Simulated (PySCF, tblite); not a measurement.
# C7H4BrN: changes of charge, electronic excitations, part 2 of 3

tblite 0.8.0 and PySCF 2.14.0. Atoms count from 0. Earlier steps stand in the parts before.

## (10) Optimising the geometry at PBE0-D3(BJ)/def2-SVP

This step treats C7H4BrN+ (doublet), labelled `N#C[C]1C=CC(=[Br+])C=C1` (the label fixes atoms and charge, not where charge and spin sit).

The job: settings as JSON, then the geometry in Å.

```
{"job": {"xc": "PBE0", "basis": "def2-SVP", "d3": "d3bj", "grid": 1, "kind": "geom"}, "charge": 1, "multiplicity": 2}
N      3.642773     0.462578    -0.040180
C      2.506482     0.321135    -0.039108
C      1.106273     0.143638    -0.015897
C      0.260809     1.271914     0.010090
C     -1.102232     1.097305     0.017287
C     -1.631395    -0.207598     0.003356
Br    -3.498292    -0.446101     0.015562
C     -0.790516    -1.336982    -0.014120
C      0.572378    -1.161596    -0.018710
H      0.687377     2.264509     0.019705
H     -1.765263     1.949606     0.034395
H     -1.216603    -2.329351    -0.022036
H      1.235984    -2.014072    -0.029877
```

Standard output:

```text
step   0  E = -2896.49142813  max force = 0.048904
step   1  E = -2896.49311391  max force = 0.014181
step   2  E = -2896.49447450  max force = 0.004801
step   3  E = -2896.49468836  max force = 0.007089
step   4  E = -2896.49494650  max force = 0.001933
step   5  E = -2896.49492782  max force = 0.003033
step   6  E = -2896.49498234  max force = 0.000528
step   7  E = -2896.49498809  max force = 0.000359
optimisation converged
```

Run time: 2 min. Hardware: 1 thread of AMD EPYC 9R14, shared host; peak memory 0.89 GiB.

The steps of the relaxation:

```tsv
step	energy from step 0 (eV)	largest force component (eV/Å)
0	0.0000	2.5147
1	-0.0459	0.7292
2	-0.0829	0.2469
3	-0.0887	0.3645
4	-0.0957	0.0994
5	-0.0952	0.1560
6	-0.0967	0.0272
7	-0.0969	0.0185
```

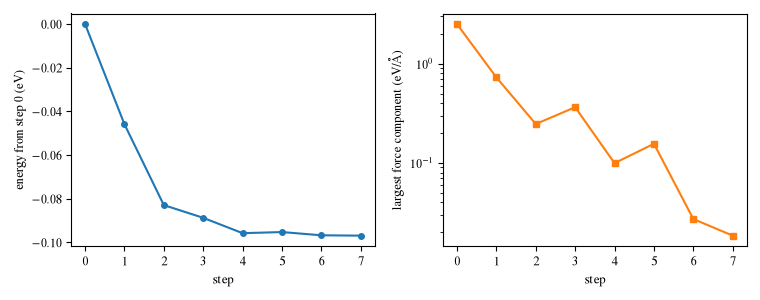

Energy and largest force along the relaxation.

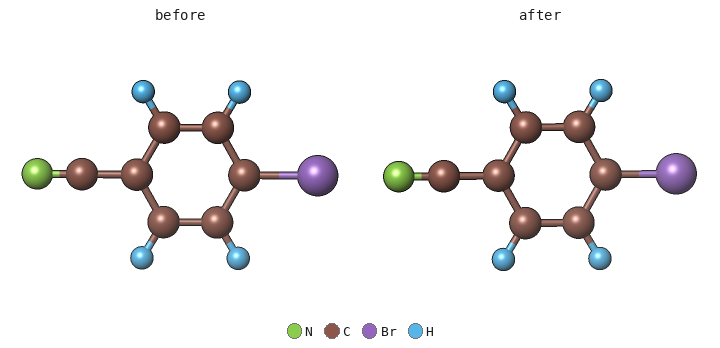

Before and after, at one scale.

Distances of close pairs at the start and the end, largest changes first:

```tsv
bond	before (Å)	after (Å)	change (Å)
C5–Br6	1.882	1.823	-0.059
N0–C1	1.145	1.165	+0.020
C5–C7	1.408	1.424	+0.016
C4–C5	1.408	1.424	+0.016
C2–C3	1.410	1.426	+0.016
C2–C8	1.410	1.426	+0.016
C4–H10	1.080	1.092	+0.012
C7–H11	1.080	1.092	+0.012
```

The next job starts from the end point, and lists it.

```tsv
at the end point	value
point group (found at 0.08 Å tolerance)	C2v
rotational constants (GHz, main isotopes)	5.422, 0.481, 0.442
⟨S²⟩	0.771
```

## (11) Harmonic vibrations (C₇H₄BrN+ (doublet), N#C[C]1C=CC(=[Br+])C=C1): PBE0-D3(BJ)/def2-SVP

The job: settings as JSON, then the geometry in Å.

```
{"job": {"xc": "PBE0", "basis": "def2-SVP", "d3": "d3bj", "grid": 2, "kind": "hessian"}, "charge": 1, "multiplicity": 2}
N      3.645602     0.470746     0.334696
C      2.494380     0.323110     0.231314
C      1.099994     0.143305     0.098658
C      0.247619     1.285011     0.045974
C     -1.107172     1.112609    -0.081904
C     -1.633448    -0.208472    -0.157955
Br    -3.434568    -0.440282    -0.318781
C     -0.787296    -1.352967    -0.108889
C      0.566937    -1.176630     0.019117
H      0.681739     2.285042     0.108427
H     -1.781886     1.970119    -0.124581
H     -1.221166    -2.353003    -0.172595
H      1.241925    -2.033982     0.060721
```

Standard output:

```text
coarse grid: 58600 points
cycle   1  E = -2896.4163101064  dE =  7.675e-01  |g| = 3.645e-01  |ddm| = 3.406e+00
cycle   2  E = -2895.5327894113  dE =  8.835e-01  |g| = 1.188e+00  |ddm| = 1.524e+00
cycle   3  E = -2896.4668842192  dE = -9.341e-01  |g| = 2.021e-01  |ddm| = 1.366e+00
cycle   4  E = -2896.4922818269  dE = -2.540e-02  |g| = 6.399e-02  |ddm| = 2.633e-01
cycle   5  E = -2896.4941561458  dE = -1.874e-03  |g| = 3.649e-02  |ddm| = 9.647e-02
cycle   6  E = -2896.4948290949  dE = -6.729e-04  |g| = 1.132e-02  |ddm| = 5.816e-02
cycle   7  E = -2896.4949318396  dE = -1.027e-04  |g| = 5.136e-03  |ddm| = 2.369e-02
cycle   8  E = -2896.4949692354  dE = -3.740e-05  |g| = 2.695e-03  |ddm| = 1.205e-02
cycle   9  E = -2896.4949797781  dE = -1.054e-05  |g| = 1.925e-03  |ddm| = 6.133e-03
cycle  10  E = -2896.4949854033  dE = -5.625e-06  |g| = 1.263e-03  |ddm| = 5.196e-03
final grid: 124016 points
cycle  11  E = -2896.4950163005  dE =  1.971e-06  |g| = 2.787e-03  |ddm| = 4.059e-03
cycle  12  E = -2896.4949970394  dE =  1.926e-05  |g| = 6.932e-03  |ddm| = 8.468e-03
cycle  13  E = -2896.4950205792  dE = -2.354e-05  |g| = 3.895e-04  |ddm| = 5.863e-03
cycle  14  E = -2896.4950207206  dE = -1.414e-07  |g| = 2.938e-04  |ddm| = 6.747e-04
cycle  15  E = -2896.4950209395  dE = -2.189e-07  |g| = 1.716e-04  |ddm| = 1.080e-03
cycle  16  E = -2896.4950209811  dE = -4.163e-08  |g| = 1.916e-05  |ddm| = 5.544e-04
cycle  17  E = -2896.4950209818  dE = -6.839e-10  |g| = 9.052e-06  |ddm| = 5.737e-05
cycle  18  E = -2896.4950209820  dE = -1.828e-10  |g| = 6.617e-06  |ddm| = 3.069e-05
cycle  19  E = -2896.4950209820  dE = -3.138e-11  |g| = 2.924e-06  |ddm| = 1.303e-05
converged SCF energy = -2896.4950209820

mode    cm-1
  1      65.8
  2     133.7
  3     193.9
  4     268.6
  5     290.0
  6     368.8
  7     391.2
  8     548.2
  9     551.5
 10     573.3
 11     611.1
 12     741.7
 13     796.7
 14     818.4
 15     867.1
 16    1006.7
 17    1020.0
 18    1020.2
 19    1103.1
 20    1140.3
 21    1197.6
 22    1268.3
 23    1285.6
 24    1371.1
 25    1456.2
 26    1479.8
 27    1516.4
 28    1676.2
 29    2296.4
 30    3237.2
 31    3237.6
 32    3247.7
 33    3249.2
ZPE 233.450  H(298)-E 256.060  G(298)-E 145.635 kJ/mol  S 370.36 J/(mol K)
```

It took 16 min on 1 thread of AMD EPYC 9R14, shared host; peak memory 2.7 GiB.

Zero-point energy 233.45 kJ/mol (xTB gave 219.23).

## (12) Single point (C₇H₄BrN): wB97X-D3(BJ)/ma-def2-SVP

Geometry: PBE0-D3(BJ)/def2-SVP, that of another charge or spin state.

Settings changed since step 11:

```diff
@@ -1,2 +1,2 @@
-{"job": {"xc": "PBE0", "basis": "def2-SVP", "d3": "d3bj", "grid": 2, "kind": "hessian"}, "charge": 1, "multiplicity": 2}
+{"job": {"kind": "sp", "xc": "wB97X", "basis": "ma-def2-SVP", "d3": "d3bj", "grid": 2}, "charge": 0, "multiplicity": 1}
 N      3.645602     0.470746     0.334696
```

Standard output:

```text
coarse grid: 58600 points
cycle   1  E = -2897.4528702157  dE =  8.544e-01  |g| = 5.821e-01  |ddm| = 1.089e+01
cycle   2  E = -2897.4082050607  dE =  4.467e-02  |g| = 8.135e-01  |ddm| = 2.982e+00
cycle   3  E = -2897.5534822120  dE = -1.453e-01  |g| = 7.505e-02  |ddm| = 1.170e+00
cycle   4  E = -2897.5544473064  dE = -9.651e-04  |g| = 5.513e-02  |ddm| = 4.360e-01
cycle   5  E = -2897.5552219567  dE = -7.747e-04  |g| = 1.263e-02  |ddm| = 1.558e-01
cycle   6  E = -2897.5552659133  dE = -4.396e-05  |g| = 2.834e-03  |ddm| = 6.487e-02
cycle   7  E = -2897.5552696638  dE = -3.751e-06  |g| = 1.117e-03  |ddm| = 2.121e-02
final grid: 124016 points
cycle   8  E = -2897.5552536828  dE = -4.935e-07  |g| = 8.997e-04  |ddm| = 8.632e-03
cycle   9  E = -2897.5552537638  dE = -8.103e-08  |g| = 9.132e-04  |ddm| = 5.233e-03
cycle  10  E = -2897.5552539805  dE = -2.167e-07  |g| = 1.066e-04  |ddm| = 2.379e-03
cycle  11  E = -2897.5552539939  dE = -1.333e-08  |g| = 9.560e-05  |ddm| = 7.224e-04
cycle  12  E = -2897.5552539985  dE = -4.639e-09  |g| = 2.088e-05  |ddm| = 4.315e-04
converged SCF energy = -2897.5552539985
```

Run time: 12 s. Hardware: 1 thread of AMD EPYC 9R14, shared host; peak memory 1 GiB.

## (13) Single point (C7H4BrN+ (doublet), N#C[C]1C=CC(=[Br+])C=C1): wB97X-D3(BJ)/ma-def2-SVP

Geometry: PBE0-D3(BJ)/def2-SVP.

Settings changed since step 12:

```diff
@@ -1,2 +1,2 @@
-{"job": {"kind": "sp", "xc": "wB97X", "basis": "ma-def2-SVP", "d3": "d3bj", "grid": 2}, "charge": 0, "multiplicity": 1}
+{"job": {"kind": "sp", "xc": "wB97X", "basis": "ma-def2-SVP", "d3": "d3bj", "grid": 2}, "charge": 1, "multiplicity": 2}
 N      3.645602     0.470746     0.334696
```

Standard output:

```text
final grid: 124016 points
cycle   1  E = -2897.2002106450  dE = -1.615e-02  |g| = 1.348e-01  |ddm| = 1.055e+00
cycle   2  E = -2897.2006329047  dE = -4.223e-04  |g| = 1.404e-01  |ddm| = 6.885e-01
cycle   3  E = -2897.2103291890  dE = -9.696e-03  |g| = 2.761e-02  |ddm| = 3.338e-01
cycle   4  E = -2897.2107337313  dE = -4.045e-04  |g| = 1.015e-02  |ddm| = 6.043e-02
cycle   5  E = -2897.2109246125  dE = -1.909e-04  |g| = 7.563e-03  |ddm| = 3.336e-02
cycle   6  E = -2897.2110270909  dE = -1.025e-04  |g| = 3.103e-03  |ddm| = 3.013e-02
cycle   7  E = -2897.2110643165  dE = -3.723e-05  |g| = 1.866e-03  |ddm| = 1.762e-02
cycle   8  E = -2897.2110771869  dE = -1.287e-05  |g| = 1.212e-03  |ddm| = 1.042e-02
cycle   9  E = -2897.2110844534  dE = -7.266e-06  |g| = 4.906e-04  |ddm| = 9.315e-03
cycle  10  E = -2897.2110859714  dE = -1.518e-06  |g| = 2.589e-04  |ddm| = 4.348e-03
cycle  11  E = -2897.2110863277  dE = -3.563e-07  |g| = 1.193e-04  |ddm| = 2.560e-03
cycle  12  E = -2897.2110863742  dE = -4.654e-08  |g| = 8.532e-05  |ddm| = 6.738e-04
cycle  13  E = -2897.2110863928  dE = -1.861e-08  |g| = 6.352e-05  |ddm| = 3.650e-04
cycle  14  E = -2897.2110864057  dE = -1.285e-08  |g| = 3.594e-05  |ddm| = 2.900e-04
cycle  15  E = -2897.2110864118  dE = -6.119e-09  |g| = 2.151e-05  |ddm| = 2.182e-04
converged SCF energy = -2897.2110864118
```

It took 27 s on 1 thread of AMD EPYC 9R14, shared host; peak memory 1.2 GiB.

## (14) Single point (C7H4BrN): wB97X-D3(BJ)/ma-def2-SVP in dichloromethane

Geometry: PBE0-D3(BJ)/def2-SVP.

The job: settings as JSON, then the geometry in Å.

```
{"job": {"kind": "sp", "xc": "wB97X", "basis": "ma-def2-SVP", "d3": "d3bj", "grid": 2, "solvent": "dichloromethane"}, "charge": 0, "multiplicity": 1}
N      3.686418     0.470420    -0.032171
C      2.536232     0.324911    -0.023130
C      1.116251     0.143961    -0.012083
C      0.264272     1.258042     0.010941
C     -1.113950     1.083215     0.021644
C     -1.641286    -0.208765     0.009270
Br    -3.506899    -0.447943     0.024349
C     -0.805770    -1.326403    -0.013607
C      0.572028    -1.148722    -0.024262
H      0.688718     2.263410     0.020523
H     -1.780642     1.946498     0.039555
H     -1.234276    -2.329571    -0.023022
H      1.235457    -2.015040    -0.042083
```

Standard output:

```text
final grid: 124016 points
cycle   1  E = -2897.5696015532  dE = -8.834e-04  |g| = 4.368e-02  |ddm| = 8.141e-01
cycle   2  E = -2897.5693988658  dE =  2.027e-04  |g| = 5.489e-02  |ddm| = 2.570e-01
cycle   3  E = -2897.5700415162  dE = -6.427e-04  |g| = 5.220e-03  |ddm| = 5.883e-02
cycle   4  E = -2897.5700536608  dE = -1.214e-05  |g| = 2.348e-03  |ddm| = 5.250e-02
cycle   5  E = -2897.5700556215  dE = -1.961e-06  |g| = 3.347e-04  |ddm| = 1.228e-02
cycle   6  E = -2897.5700557309  dE = -1.094e-07  |g| = 2.238e-04  |ddm| = 2.517e-03
cycle   7  E = -2897.5700557616  dE = -3.071e-08  |g| = 8.300e-05  |ddm| = 1.856e-03
cycle   8  E = -2897.5700557681  dE = -6.554e-09  |g| = 2.757e-05  |ddm| = 5.743e-04
converged SCF energy = -2897.5700557681
```

It took 11 s on 1 thread of AMD EPYC 9R14, shared host; peak memory 1.2 GiB.

## (15) Single point (C7H4BrN+ (doublet), N#C[C]1C=CC(=[Br+])C=C1): wB97X-D3(BJ)/ma-def2-SVP in dichloromethane

Geometry: PBE0-D3(BJ)/def2-SVP.

The job: settings as JSON, then the geometry in Å.

```
{"job": {"kind": "sp", "xc": "wB97X", "basis": "ma-def2-SVP", "d3": "d3bj", "grid": 2, "solvent": "dichloromethane"}, "charge": 1, "multiplicity": 2}
N      3.645602     0.470746     0.334696
C      2.494380     0.323110     0.231314
C      1.099994     0.143305     0.098658
C      0.247619     1.285011     0.045974
C     -1.107172     1.112609    -0.081904
C     -1.633448    -0.208472    -0.157955
Br    -3.434568    -0.440282    -0.318781
C     -0.787296    -1.352967    -0.108889
C      0.566937    -1.176630     0.019117
H      0.681739     2.285042     0.108427
H     -1.781886     1.970119    -0.124581
H     -1.221166    -2.353003    -0.172595
H      1.241925    -2.033982     0.060721
```

Standard output:

```text
final grid: 124016 points
cycle   1  E = -2897.2915383310  dE = -1.648e-03  |g| = 4.999e-02  |ddm| = 7.924e-01
cycle   2  E = -2897.2909893691  dE =  5.490e-04  |g| = 6.303e-02  |ddm| = 2.189e-01
cycle   3  E = -2897.2927524945  dE = -1.763e-03  |g| = 6.837e-03  |ddm| = 7.344e-02
cycle   4  E = -2897.2928138711  dE = -6.138e-05  |g| = 4.108e-03  |ddm| = 4.288e-02
cycle   5  E = -2897.2928461235  dE = -3.225e-05  |g| = 1.771e-03  |ddm| = 2.502e-02
cycle   6  E = -2897.2928600093  dE = -1.389e-05  |g| = 1.295e-03  |ddm| = 9.298e-03
cycle   7  E = -2897.2928720431  dE = -1.203e-05  |g| = 7.084e-04  |ddm| = 1.576e-02
cycle   8  E = -2897.2928761028  dE = -4.060e-06  |g| = 3.812e-04  |ddm| = 1.031e-02
cycle   9  E = -2897.2928770839  dE = -9.811e-07  |g| = 1.944e-04  |ddm| = 6.124e-03
cycle  10  E = -2897.2928772725  dE = -1.886e-07  |g| = 8.955e-05  |ddm| = 2.406e-03
cycle  11  E = -2897.2928773186  dE = -4.614e-08  |g| = 5.246e-05  |ddm| = 1.020e-03
cycle  12  E = -2897.2928773359  dE = -1.729e-08  |g| = 3.381e-05  |ddm| = 9.496e-04
cycle  13  E = -2897.2928773389  dE = -2.970e-09  |g| = 1.834e-05  |ddm| = 3.068e-04
converged SCF energy = -2897.2928773389
```

Wall time 24 s (1 thread of AMD EPYC 9R14, shared host); peak memory 1.2 GiB.

## (16) Changes of charge: wB97X-D3(BJ)/ma-def2-SVP

This step combines the energies above: geometries from PBE0-D3(BJ)/def2-SVP, zero-point and thermal terms from PBE0-D3(BJ)/def2-SVP.

The job: settings as JSON, then the geometry in Å.

```
{"job": {"kind": "rx", "dirs": [1], "geom": {"xc": "PBE0", "basis": "def2-SVP", "d3": "d3bj", "grid": 1}, "hess": 1, "level": {"xc": "wB97X", "basis": "ma-def2-SVP", "d3": "d3bj", "solvents": ["dichloromethane"]}}, "charge": 0, "multiplicity": 1}
N      3.686418     0.470420    -0.032171
C      2.536232     0.324911    -0.023130
C      1.116251     0.143961    -0.012083
C      0.264272     1.258042     0.010941
C     -1.113950     1.083215     0.021644
C     -1.641286    -0.208765     0.009270
Br    -3.506899    -0.447943     0.024349
C     -0.805770    -1.326403    -0.013607
C      0.572028    -1.148722    -0.024262
H      0.688718     2.263410     0.020523
H     -1.780642     1.946498     0.039555
H     -1.234276    -2.329571    -0.023022
H      1.235457    -2.015040    -0.042083
```

Output (the driver's rows laid out field by field):

```text
ionisation and electron attachment, wB97X-D3(BJ)/ma-def2-SVP // PBE0-D3(BJ)/def2-SVP

row 1
  change                  oxidation
  charge                  1
  multiplicity            2
  vertical_ev             9.6583
  vertical_s2             0.784
  formula                 C7H4BrN
  smiles                  N#C[C]1C=CC(=[Br+])C=C1
  kept                    yes
  pieces                  1
  point_group             C2v
  adiabatic_electronic_ev 9.509
  adiabatic_ev            9.4814
  free_energy_ev          9.4581
  s2                      0.789
  bonds_moved             5 6 1.881 1.823; 4 5 1.396 1.424; 5 7 1.396 1.424; 2 8 1.403 1.426
  spin_on                 2 C 0.338; 6 Br 0.249; 0 N 0.234; 5 C 0.229
  charge_moved            6 Br 0.316; 0 N 0.16; 2 C 0.138
  vertical_back_ev        9.3653
  relaxation_parent_ev    0.1437
  relaxation_ion_ev       0.1493
  reorganisation_ev       0.293
  solution                solvent dichloromethane, absolute_potential_v 7.4915, solvation_parent_kj -25.0, solvation_ion_kj -214.74
```

It took 26 min on 1 thread of AMD EPYC 9R14, shared host; peak memory 1.2 GiB.

Energy taken up on oxidation, or given off on reduction (eV; adiabatic with zero-point energy):

```tsv
change	product	vertical	adiabatic	free energy	reorganisation	⟨S²⟩
oxidation (multiplicity 2)	N#C[C]1C=CC(=[Br+])C=C1	9.66	9.48	9.46	0.29	0.79
```

On oxidation to multiplicity 2 charge changes most on Br6 (+0.32 e), N0 (+0.16 e), C2 (+0.14 e); the spin sits on C2 (0.34), Br6 (0.25), N0 (0.23); the bond C5–Br6 goes from 1.881 to 1.823 Å; the absolute potential is 7.49 V in dichloromethane.

## (17) Electronic excitations: TDDFT CAM-B3LYP/def2-SVPD

Settings changed since step 16:

```diff
@@ -1,2 +1,2 @@
-{"job": {"kind": "rx", "dirs": [1], "geom": {"xc": "PBE0", "basis": "def2-SVP", "d3": "d3bj", "grid": 1}, "hess": 1, "level": {"xc": "wB97X", "basis": "ma-def2-SVP", "d3": "d3bj", "solvents": ["dichloromethane"]}}, "charge": 0, "multiplicity": 1}
+{"job": {"kind": "uv", "xc": "CAM-B3LYP", "basis": "def2-SVPD", "nstates": 6, "ntriplets": 0}, "charge": 0, "multiplicity": 1}
 N      3.686418     0.470420    -0.032171
```

Method: TDDFT CAM-B3LYP/def2-SVPD, vertical, gas phase, core orbitals frozen in the response.

Standard output:

```text
coarse grid: 58600 points
cycle   1  E = -2897.3823771873  dE =  6.511e-01  |g| = 5.199e-01  |ddm| = 1.468e+01
cycle   2  E = -2897.2824643714  dE =  9.991e-02  |g| = 8.904e-01  |ddm| = 4.587e+00
cycle   3  E = -2897.4561042339  dE = -1.736e-01  |g| = 7.683e-02  |ddm| = 1.449e+00
cycle   4  E = -2897.4566693366  dE = -5.651e-04  |g| = 5.855e-02  |ddm| = 3.810e-01
cycle   5  E = -2897.4574793664  dE = -8.100e-04  |g| = 1.539e-02  |ddm| = 2.488e-01
cycle   6  E = -2897.4575343179  dE = -5.495e-05  |g| = 3.138e-03  |ddm| = 5.587e-02
cycle   7  E = -2897.4575369309  dE = -2.613e-06  |g| = 1.025e-03  |ddm| = 1.650e-02
final grid: 124016 points
cycle   8  E = -2897.4575269864  dE = -4.266e-08  |g| = 1.178e-03  |ddm| = 1.178e-02
cycle   9  E = -2897.4575267293  dE =  2.572e-07  |g| = 1.552e-03  |ddm| = 9.045e-03
cycle  10  E = -2897.4575273667  dE = -6.375e-07  |g| = 1.271e-04  |ddm| = 4.532e-03
cycle  11  E = -2897.4575273713  dE = -4.573e-09  |g| = 4.357e-05  |ddm| = 5.728e-04
cycle  12  E = -2897.4575273721  dE = -7.658e-10  |g| = 1.414e-05  |ddm| = 3.306e-04
converged SCF energy = -2897.4575273721

Static polarisability (au): isotropic 108.936, principal 61.837 96.518 168.452

Singlet excitations
state   eV       nm        f      main configurations
  1   5.1079    242.7   0.00107   H->L+1 0.53, H-1->L 0.45
  2   5.3234    232.9   0.40779   H->L 0.91
  3   5.8872    210.6   0.00020   H->L+2 0.82
  4   6.3938    193.9   0.00165   H-2->L 0.94
  5   6.3959    193.8   0.24669   H-1->L 0.50, H->L+1 0.45
  6   6.6132    187.5   0.00000   H-4->L 0.86
```

It took 40 s on 1 thread of AMD EPYC 9R14, shared host; peak memory 1.2 GiB.

Frontier orbitals and where they lie:

```tsv
orbital	eV	atoms
HOMO−3	-10.71	Br6 43 %, N0 16 %, C1 12 %
HOMO−2	-10.20	Br6 84 %, C5 9 %
HOMO−1	-9.68	C8 20 %, C3 20 %, C4 20 %
HOMO	-8.80	Br6 30 %, C5 16 %, C2 14 %
LUMO	-0.93	C5 19 %, C2 16 %, N0 11 %
LUMO+1	-0.24	C8 18 %, C3 18 %, C4 18 %
LUMO+2	0.43	Br6 60 %, C5 16 %
```

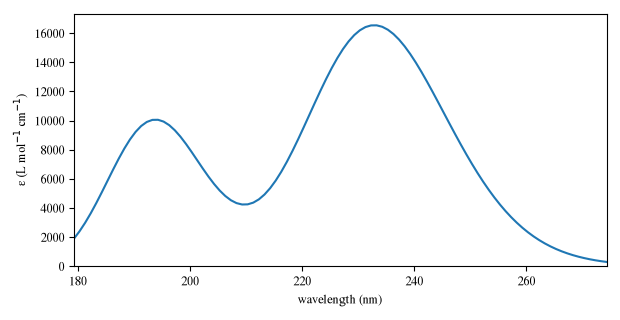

Absorption spectrum: each of the 6 states is a Gaussian band of 0.4 eV half-width at 1/e. Beyond the last state computed it falls off for lack of states.

Ground-state properties from the same run:

```tsv
property	computed
dipole moment (D)	3.21
polarisability (Å³)	16.14
HOMO–LUMO gap (eV)	7.87
−ε(HOMO) (eV)	8.80
```

## (18) Spectra of the species

Settings changed since step 17:

```diff
@@ -1,2 +1,2 @@
-{"job": {"kind": "uv", "xc": "CAM-B3LYP", "basis": "def2-SVPD", "nstates": 6, "ntriplets": 0}, "charge": 0, "multiplicity": 1}
+{"job": {"kind": "rx", "dirs": [1], "geom": {"xc": "PBE0", "basis": "def2-SVP", "d3": "d3bj", "grid": 1}, "hess": 1, "level": {"xc": "wB97X", "basis": "ma-def2-SVP", "d3": "d3bj", "solvents": ["dichloromethane"]}, "spectra": true}, "charge": 0, "multiplicity": 1}
 N      3.686418     0.470420    -0.032171
```

Standard output:

```text
uv N#Cc1ccc(Br)cc1 +0: TDDFT CAM-B3LYP/def2-SVPD, vertical, gas phase, core orbitals frozen in the response
```

Run time: 40 s. Hardware: 1 thread of AMD EPYC 9R14, shared host; peak memory 1.2 GiB.

This step only lists the spectra that were run on the species above.

## (19) Single point (C₇H₄BrN): B97-2/def2-SV(P)

Geometry: PBE0-D3(BJ)/def2-SVP.

Settings changed since step 18:

```diff
@@ -1,2 +1,2 @@
-{"job": {"kind": "rx", "dirs": [1], "geom": {"xc": "PBE0", "basis": "def2-SVP", "d3": "d3bj", "grid": 1}, "hess": 1, "level": {"xc": "wB97X", "basis": "ma-def2-SVP", "d3": "d3bj", "solvents": ["dichloromethane"]}, "spectra": true}, "charge": 0, "multiplicity": 1}
+{"job": {"kind": "sp", "xc": "B97-2", "basis": "def2-SV(P)", "grid": 4}, "charge": 0, "multiplicity": 1}
 N      3.686418     0.470420    -0.032171
```

Standard output:

```text
coarse grid: 58600 points
cycle   1  E = -2897.9978609158  dE =  3.747e-01  |g| = 4.518e-01  |ddm| = 4.960e+00
cycle   2  E = -2897.8262093216  dE =  1.717e-01  |g| = 9.773e-01  |ddm| = 1.283e+00
cycle   3  E = -2898.0475685708  dE = -2.214e-01  |g| = 1.202e-01  |ddm| = 8.324e-01
cycle   4  E = -2898.0505515498  dE = -2.983e-03  |g| = 5.331e-02  |ddm| = 1.799e-01
cycle   5  E = -2898.0511673933  dE = -6.158e-04  |g| = 2.252e-02  |ddm| = 8.015e-02
cycle   6  E = -2898.0513010621  dE = -1.337e-04  |g| = 5.126e-03  |ddm| = 3.379e-02
cycle   7  E = -2898.0513086969  dE = -7.635e-06  |g| = 1.071e-03  |ddm| = 8.476e-03
final grid: 321152 points
cycle   8  E = -2898.0512762091  dE =  2.135e-07  |g| = 1.386e-03  |ddm| = 5.354e-03
cycle   9  E = -2898.0512751506  dE =  1.059e-06  |g| = 2.345e-03  |ddm| = 4.472e-03
cycle  10  E = -2898.0512766740  dE = -1.523e-06  |g| = 3.084e-04  |ddm| = 3.067e-03
cycle  11  E = -2898.0512766966  dE = -2.262e-08  |g| = 5.190e-05  |ddm| = 3.637e-04
cycle  12  E = -2898.0512766972  dE = -5.584e-10  |g| = 1.536e-05  |ddm| = 5.540e-05
converged SCF energy = -2898.0512766972
```

Wall time 13 s (1 thread of AMD EPYC 9R14, shared host); peak memory 0.91 GiB.

[end of part 2 of 3]
